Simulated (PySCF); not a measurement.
## Atomic calculation, with input and output: Ga

System: Ga, configuration 1s2 2s2 2p6 3s2 3p6 3d10 4s2 5s1, multiplicity 2.
Method: unrestricted PBE, aug-cc-pVQZ-DK, spin-free X2C-1e, Gaussian nucleus (PySCF).

## Input
```python
from pyscf import gto, scf, dft, mp, cc
import basis_set_exchange as bse
mol = gto.M(atom="Ga 0 0 0", charge=0, spin=1, symmetry="D2h",
            basis=gto.basis.parse(bse.get_basis("aug-cc-pVQZ-DK", elements=["Ga"], fmt="nwchem")),
            nucmod="G")
mf = dft.UKS(mol, xc="PBE").sfx2c1e()
mf.irrep_nelec = {'Ag': (7, 6), 'B1g': (1, 1), 'B2g': (1, 1), 'B3g': (1, 1), 'B1u': (2, 2), 'B2u': (2, 2), 'B3u': (2, 2)}
mf.kernel()
```

The script is an equivalent of what the driver set up; the driver started from orbitals of its own, so the log can be shorter than this script's would be, and it computed the properties (radii, ⟨L²⟩, response) afterwards. It held the occupations shell by shell, which the script's counts by irreducible representation don't always enforce.

Hardware: 1 CPU thread, shared host.

## Output (extracts)
```
damping factor = 0
level_shift factor = 0
DIIS = <class 'pyscf.scf.diis.CDIIS'>
diis_start_cycle = 1
diis_space = 10
diis_damp = 0
SCF conv_tol = 1e-09
SCF conv_tol_grad = None
number electrons alpha = 16  beta = 15
XC functionals = PBE
    J. P. Perdew, K. Burke, and M. Ernzerhof.,  Phys. Rev. Lett. 77, 3865 (1996)
    J. P. Perdew, K. Burke, and M. Ernzerhof.,  Phys. Rev. Lett. 78, 1396 (1997)
    J. P. Perdew, K. Burke, and M. Ernzerhof.,  Phys. Rev. Lett. 77, 3865 (1996)
    J. P. Perdew, K. Burke, and M. Ernzerhof.,  Phys. Rev. Lett. 78, 1396 (1997)
cycle= 1 E= -1943.443118374  delta_E= -0.00261  |g|= 0.286  |ddm|= 2.97
cycle= 2 E= -1943.42890809111  delta_E= 0.0142  |g|= 0.395  |ddm|= 3.81
cycle= 3 E= -1943.45712238956  delta_E= -0.0282  |g|= 0.00436  |ddm|= 2.05
cycle= 4 E= -1943.45712675997  delta_E= -4.37e-06  |g|= 0.000307  |ddm|= 0.031
cycle= 5 E= -1943.45712683107  delta_E= -7.11e-08  |g|= 3.55e-05  |ddm|= 0.00648
cycle= 6 E= -1943.45712683852  delta_E= -7.45e-09  |g|= 4.34e-06  |ddm|= 0.0037
cycle= 7 E= -1943.45712683852  delta_E= -7.28e-12  |g|= 3.24e-08  |ddm|= 9.05e-05
converged SCF energy = -1943.45712683852  <S^2> = 0.75000881  2S+1 = 2.0000088
```

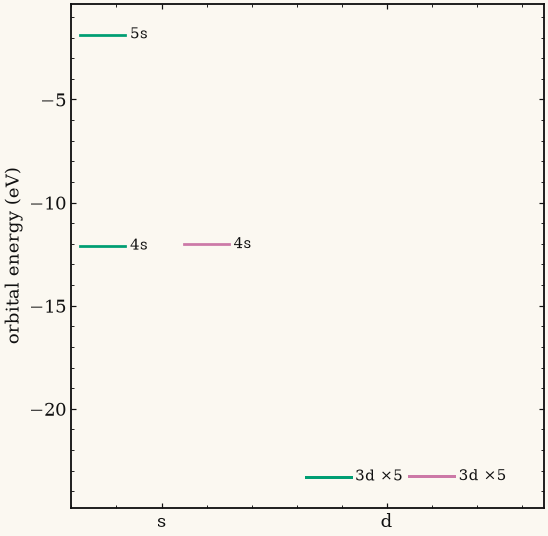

Orbital energies of the mean field, from the top down to −23.3 eV, by angular momentum, α spin at the left of each column and β at the right; ×n counts the orbitals under one label. Empty levels that the record names by l alone aren't drawn. The highest filled orbital is 5s α at −1.85 eV, the lowest empty one p α at −5.04 eV.

## Results in brief

```
      quantity                    value
       outcome                converged
  total energy       −1943.4571 hartree
          ⟨S²⟩                    0.750
SCF iterations                        7
      CPU time  1.8 s (integrals apart)
```

## Notes

The driver held the occupations shell by shell, and empty p levels lie below the filled 5s. This is not the ground configuration of the species.
